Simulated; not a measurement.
```yaml
crystal:
  lattice:
    - [4.03726, 0.00000, 0.00000]
    - [-2.01863, 3.49637, 0.00000]
    - [0.00000, 0.00000, 6.75314]
  atoms:
    - { symbol: W, position: [0.00000, 0.00000, 0.00000] }
    - { symbol: W, position: [0.00000, 0.00000, 0.50000] }
    - { symbol: Se, position: [0.33333, 0.66667, 0.25000] }
    - { symbol: Se, position: [0.66667, 0.33333, 0.75000] }
```

Space group P6₃/mmc; started from the nickel arsenide prototype, which need not be the ambient phase; Hubbard U of 6.2 eV on W d only; spin-polarised.

Level of theory: DFT r2SCAN+U, scalar-relativistic, plane waves, PAW.

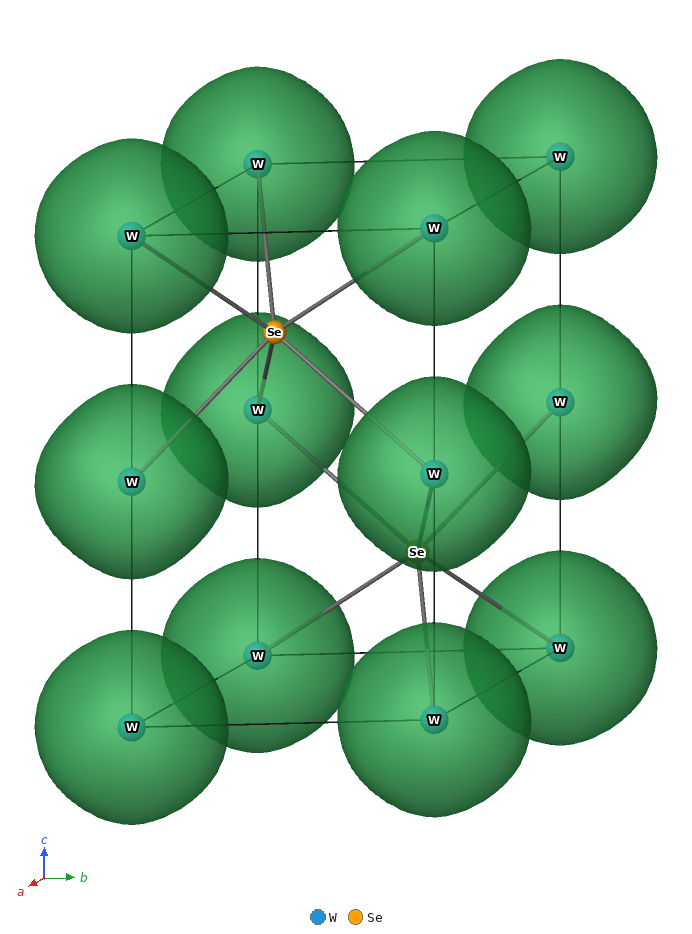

WSe. Isosurface of the spin density (up minus down) at +0.15 e/Å³ (green), seen slightly off an axis. Sticks mark near contacts.

Core electrons are frozen (PAW), and the valence fields are smoothed inside the atomic spheres.

Q: Where is the spin, and how is it ordered?

A: The largest spin moments sit on W: +3.3 μB (×2) in one cell of 4 atoms, with smaller moments on other sites: Se (up to −0.27 μB): parallel main moments (a ferromagnetic arrangement) in this solution. The cell of the calculation (4 atoms) carries 8.0 μB of net spin moment.

A run of the r2SCAN+U cell relaxation behind this (4 atoms in its input) needed 12 min on one thread of Arm Neoverse V1, with a peak memory of 1.3 GiB. The command was `dft run input.yaml --threads 1 --pin off --max-ram 2560MiB --backend cpu --events-out ev --progress --plain --runs-dir out`. The host was shared with other jobs. The program was a development build.
